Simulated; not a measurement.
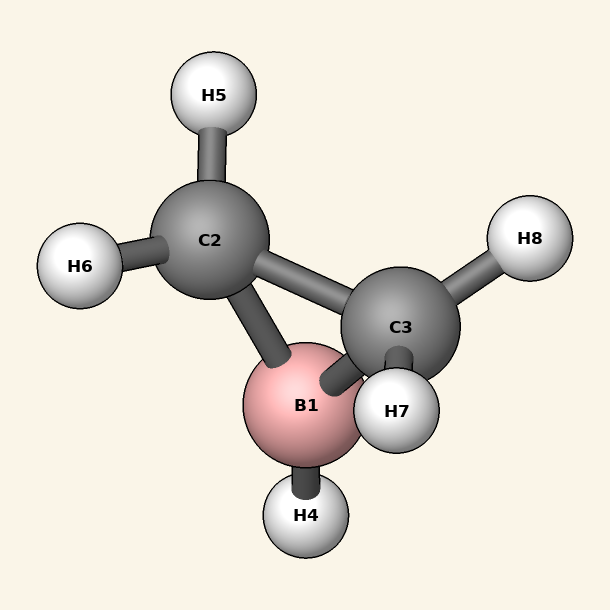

The questions are on Mulliken charges. The computed structure is the end point of a PBE0-D4/def2-TZVP optimisation. No frequency run is at hand to confirm it as a minimum. Properties computed with RKS PBE0-D4/def2-TZVP.

**Which atom carries the highest charge (most positive or least negative)?**

H5, H6, H7, H8 (0.13 e).

**And the lowest?**

C2, C3 (−0.33 e).

Give the Mulliken charges atom by atom.

```tsv
atom	value (e)
B1	0.08
C2	−0.33
C3	−0.33
H4	0.05
H5	0.13
H6	0.13
H7	0.13
H8	0.13
```

Mulliken values depend strongly on the basis set and can even reverse the polarity of a bond.

The PBE0-D4/def2-TZVP relaxation behind this (8 atoms in its input) took 8 s on 2 threads of Arm Neoverse V2. The host was shared with other jobs. The program was a development build.
